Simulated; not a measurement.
N2O: single-point calculation

System: N2O, SMILES N#[N+][O-].
Method: PBE0/def2-TZVPP, RKS, dispersion D4.

The geometry was optimised with wB97X-V/def2-SVP.

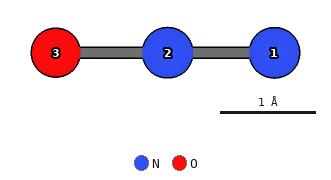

Figure 1. The structure (ball-and-stick view, seen on its broad side; atoms are numbered from 1 in the order of the input). Bond lengths as drawn: N–N 1.12 Å and N–O 1.18 Å.

The input:
```yaml
crystal:
  periodic: [false, false, false]
  atoms:
    - {symbol: "N", position_ang: [-0.514060, 1.005931, -0.168683]}
    - {symbol: "N", position_ang: [-0.008095, 0.015878, -0.002683]}
    - {symbol: O, position_ang: [0.522155, -1.021809, 0.171366]}
basis:
  gaussian:
    orbitals: def2-TZVPP
hamiltonian:
  xc: {name: PBE0}
  dispersion: d4
```

Machine: 1 thread of Arm Neoverse V2, 24 GiB of memory available, shared host.

Command:
```bash
dft run run.yaml --threads 1 --pin off --max-ram 3480MiB --events-out events.jsonl --progress --plain --runs-dir runs
```

Output:
```
Functional definition: PBE0
  name "PBE0"
  parameter a = 0.25
  parameter kappa = 0.804
  parameter beta = 0.06672455060314922
  exchange = (1 - a)*pbe_x(kappa = kappa, mu = beta*pi^2/3) + a*exact_x
  correlation = pbe_c(beta = beta)
461 factors; their error is unknown
mean field evaluation 1: about -5019.7585 eV, gradient 3.5e1 eV
mean field evaluation 2: about -5017.4284 eV, gradient 5.1e1 eV
mean field evaluation 4: about -5021.6189 eV, gradient 7.1e0 eV
mean field evaluation 8: about -5021.7093 eV, gradient 9.2e-3 eV
mean field evaluation 16: about -5021.7362 eV, gradient 3.8e-5 eV
mean field -5021.73617662 eV, -184.5454006357 hartree, gradient 3.8e-5 eV, S^2 0.000000; 0 other end points of the search recorded, 0 dependent functions left out
reference -5021.73619226 eV, -184.5454012106 hartree; 11, 11 occupied and 82, 82 virtual orbitals, 461 factors
Total energy: -5021.75818117 eV, -184.5462092881 hartree
```

Summary:

- outcome: converged
- total energy: −184.546209 hartree
- SCF energy: −184.545401 hartree
- dispersion energy: −0.000808 hartree
- basis functions: 93
- SCF solution under orbital rotations: stable
- wall time: 0.89 s
- peak memory: 0.1 GiB
